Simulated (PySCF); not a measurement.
**OsSe2⁺ (quartet): changing the method**

Starting from one script, swap the method and compare what comes out for OsSe2⁺ (quartet).

The runs use PySCF 2.14.0; method and basis as typed in the scripts.

4 further runs of the same task are left out: 4 that didn't finish.

### Step 1. Starting geometry

OsSe2⁺ (quartet): 3 atoms, charge 1, spin multiplicity 4.

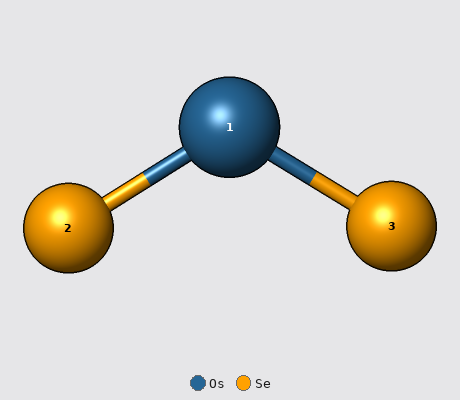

The starting geometry (osmium blue, selenium orange); atoms are numbered from 1 in the order of the file.

### Step 2. Base script

Contents of input.py:

```python
from pyscf import gto, scf, mp

mol = gto.M(
    atom='Os 0 0 -0.5316; Se 1.8901 0 0.6379; Se -1.8901 0 0.6379',
    basis='def2-svp',
    ecp={'Os': 'def2-svp'},
    charge=1,
    spin=3,
    verbose=4,
)
mf = scf.UHF(mol)
mf.level_shift = 0.3
mf = mf.newton()
mf.kernel()
mp.MP2(mf, frozen=18).kernel()
mf.dip_moment()
print('orbital energies (hartree):', [e[max(0, n-3):n+3].round(4) for e, n in zip(mf.mo_energy, mol.nelec)])
```

Run with:

```
> python input.py
```

What it wrote:

```text
PySCF version 2.14.0

[INPUT] verbose = 4
[INPUT] num. atoms = 3
[INPUT] num. electrons = 83
[INPUT] charge = 1
[INPUT] spin (= nelec alpha-beta = 2S) = 3
[INPUT] symmetry False subgroup None
[INPUT] Mole.unit = angstrom
[INPUT] Symbol           X                Y                Z      unit          X                Y                Z       unit  Magmom
[INPUT]  1 Os     0.000000000000   0.000000000000  -0.531600000000 AA    0.000000000000   0.000000000000  -1.004578407819 Bohr   0.0
[INPUT]  2 Se     1.890100000000   0.000000000000   0.637900000000 AA    3.571771348040   0.000000000000   1.205456294860 Bohr   0.0
[INPUT]  3 Se    -1.890100000000   0.000000000000   0.637900000000 AA   -3.571771348040   0.000000000000   1.205456294860 Bohr   0.0

nuclear repulsion = 420.85884284681
number of shells = 36
number of NR pGTOs = 205
number of NR cGTOs = 96
basis = def2-svp
ecp = {'Os': 'def2-svp'}

******** <class 'pyscf.soscf.newton_ah.SecondOrderUHF'> ********
method = SecondOrderUHF
initial guess = minao
damping factor = 0
level_shift factor = 0.3
DIIS = <class 'pyscf.scf.diis.CDIIS'>
diis_start_cycle = 1
diis_space = 8
diis_damp = 0
SCF conv_tol = 1e-09
SCF conv_tol_grad = None
SCF max_cycles = 50
direct_scf = True
direct_scf_tol = 1e-13
number electrons alpha = 43  beta = 40
******** <class 'pyscf.scf.uhf.UHF'> Newton solver flags ********
SCF tol = 1e-09
conv_tol_grad = None
max. SCF cycles = 50
direct_scf = True
direct_scf_tol = 1e-13
max_cycle_inner = 12
max_stepsize = 0.05
ah_start_tol = 1e+09
ah_level_shift = 0
ah_conv_tol = 1e-12
ah_lindep = 1e-14
ah_start_cycle = 1
ah_max_cycle = 40
ah_grad_trust_region = 2.5
kf_interval = 4
kf_trust_region = 5
canonicalization = True
Set conv_tol_grad to 3.16228e-05
[... the frontier-level lines of each cycle are left out ...]

Initial guess E= -4887.97420346419  |g|= 1.01726
macro= 0  E= -4888.5344858847  delta_E= -0.560282  |g|= 1.46149  3 KF 15 JK
macro= 1  E= -4888.63178997535  delta_E= -0.0973041  |g|= 0.148137  3 KF 11 JK
macro= 2  E= -4888.63290436835  delta_E= -0.00111439  |g|= 5.99818e-05  5 KF 24 JK
macro= 3  E= -4888.63290437595  delta_E= -7.59155e-09  |g|= 2.37471e-05  1 KF 7 JK
macro= 4  E= -4888.63290437594  delta_E= 4.54747e-12  |g|= 1.14588e-05  1 KF 2 JK
Canonicalize SCF orbitals
macro X = 5  E=-4888.63290437594  |g|= 1.14588e-05  total 14 KF 65 JK
converged SCF energy = -4888.63290437594  <S^2> = 4.107595  2S+1 = 4.1749706

******** <class 'pyscf.mp.ump2.UMP2'> ********
nocc = (np.int64(25), np.int64(22)), nmo = (78, 78)
frozen orbitals 18
E(UMP2) = -4889.43063600256  E_corr = -0.797731626620766
E(SCS-UMP2) = -4889.35098707437  E_corr = -0.718082698427804
E_corr(same-spin) = -0.27599452328898
E_corr(oppo-spin) = -0.521737103331787

WARN: System has nonzero charge 1; the dipole moment is origin-dependent.
Location of origin: [0. 0. 0.]

Dipole moment(X, Y, Z, Debye):  0.00002,  0.00000, -1.17254
orbital energies (hartree): [array([-0.592 , -0.582 , -0.5787, -0.2053, -0.1857, -0.1499]), array([-0.633 , -0.5764, -0.5299, -0.2517, -0.2278, -0.2046])]
```

Wall time 13 s (1 thread, shared host).

In short: E(SCF) = -4888.632904 Eh, 5 macro-iterations, E(MP2) − E(SCF) = -0.79773 Eh, ⟨S²⟩ = 4.108.

⟨S²⟩ = 4.11 against 3.75 for a pure state: the determinant is spin-contaminated. The dipole of an ion depends on the origin. No search for the lowest state was made; open d or f shells can end in a higher solution. The quartet is typed in the script; nothing here shows that it is the ground state.

(Part 1 of 3 ends here.)
